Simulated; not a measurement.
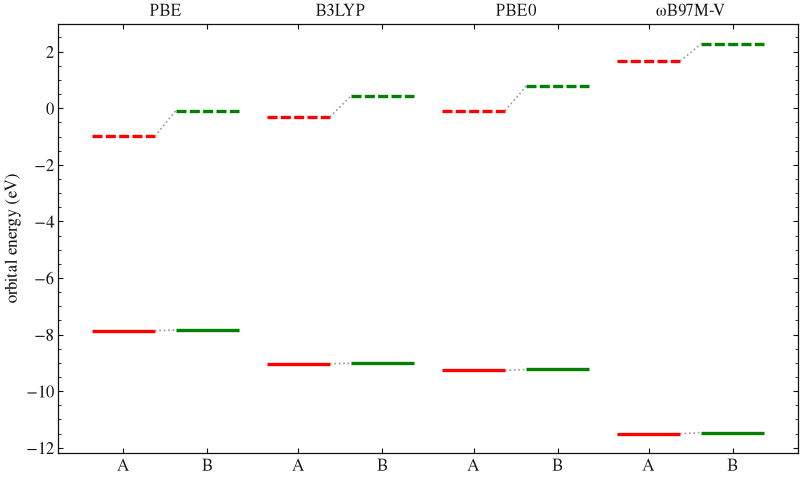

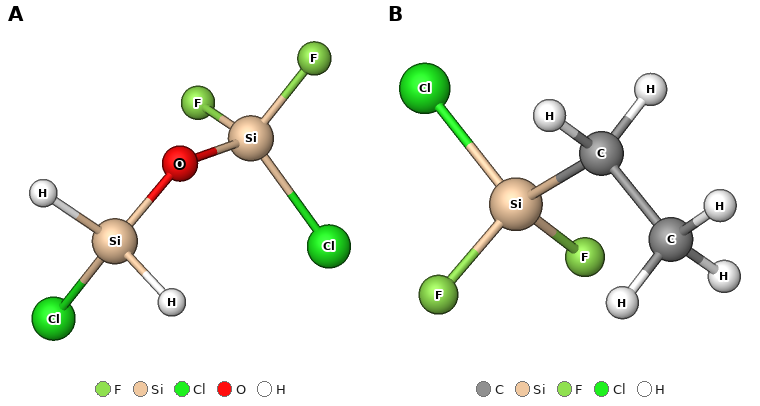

One change: A, Si₂H₂OCl₂F₂ (SMILES F[Si](F)(Cl)O[SiH2]Cl), becomes B, C₂H₅ClF₂Si (SMILES CC[Si](F)(F)Cl). SiH₂OCl (bound through O) on Si is replaced by C₂H₅. HOMO (solid) and LUMO (dashed) computed in def2-TZVPP at PBE0-D4/def2-TZVP geometries, both minima by their frequencies, gas phase. Empty levels above zero depend strongly on the basis.

> What does the change do to HOMO and LUMO?

PBE: the HOMO rises by 0.02 eV, the LUMO rises by 0.91 eV, and the separation goes from 6.88 to 7.76 eV. B3LYP: the HOMO hardly moves, the LUMO rises by 0.75 eV, and the separation goes from 8.72 to 9.45 eV. PBE0: the HOMO rises by 0.03 eV, the LUMO rises by 0.86 eV, and the separation goes from 9.18 to 10.01 eV. ωB97M-V: the HOMO rises by 0.05 eV, the LUMO rises by 0.61 eV, and the separation goes from 13.17 to 13.74 eV.

> Do the functionals agree on the effect?

They agree on the direction for both levels; the HOMO shift lies between 0.01 and 0.05 eV and the LUMO shift between 0.61 and 0.91 eV, while the separations themselves differ by up to 6.3 eV between functionals.

Note: one conformer of each flexible molecule.
